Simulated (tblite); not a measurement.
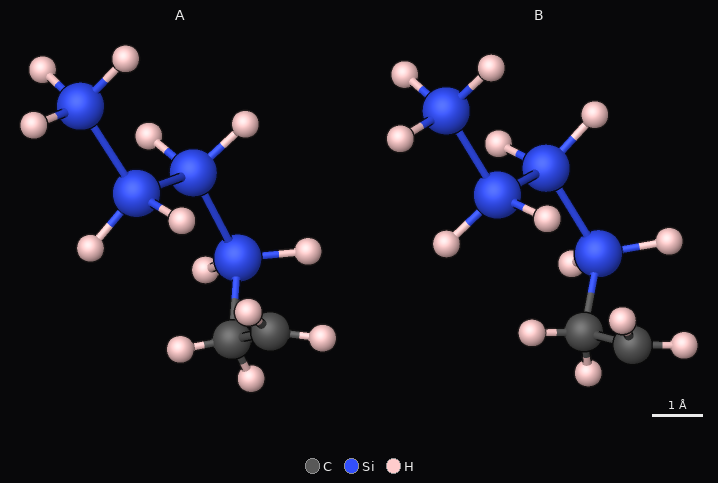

Two geometries of C₂H₁₃Si₄ (multiplicity 2), drawn at one scale. One is the start of a relaxation, the other its converged end. Style: ball-and-stick. Shown from a free direction.

All numbers below come from tblite 0.8.0, GFN2-xTB geometry optimisation, gas phase. 

Which of the two is the end point?

Structure A is the relaxed one. Over 82 geometry steps the energy falls by 14.4 kcal/mol. The largest move after the best rigid fit is that of an H atom, 0.48 Å. Largest moves by element: H 0.48 Å, Si 0.29 Å, C 0.29 Å. Some distances before and after: Si–Si 2.221 → 2.316 Å, Si–Si 2.232 → 2.328 Å, C–Si 1.856 → 1.951 Å, C–C 1.504 → 1.448 Å. Among the angles between lasting bonds that change: H–Si–H 114.0° → 102.9°, Si–Si–Si 111.4° → 120.9°, Si–Si–H 106.9° → 114.4°. Groups turn about C–Si by about 20°. Cost: 1.3 s on 1 thread of Arm Neoverse N1, with other jobs on the host.
